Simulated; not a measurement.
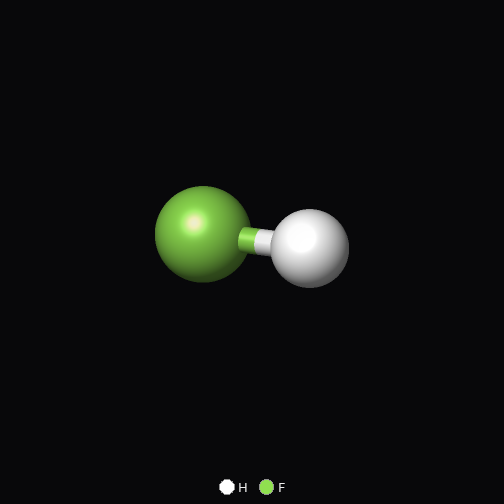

The computed structure is the end point of a PBE0-D4/def2-TZVP optimisation. Method: RKS PBE0-D4/def2-TZVPP.

Predict the main results.

The species is HF.
- HOMO energy (Kohn–Sham orbital): −11.65 eV
- LUMO energy (Kohn–Sham orbital): 0.84 eV
- HOMO–LUMO gap: 12.49 eV

Time and hardware: the PBE0-D4/def2-TZVPP run behind this (2 atoms in its input) took 0.1 s (wall time) on 8 threads of Arm Neoverse V2. The host was shared, so the time is rough. The program was a development build.
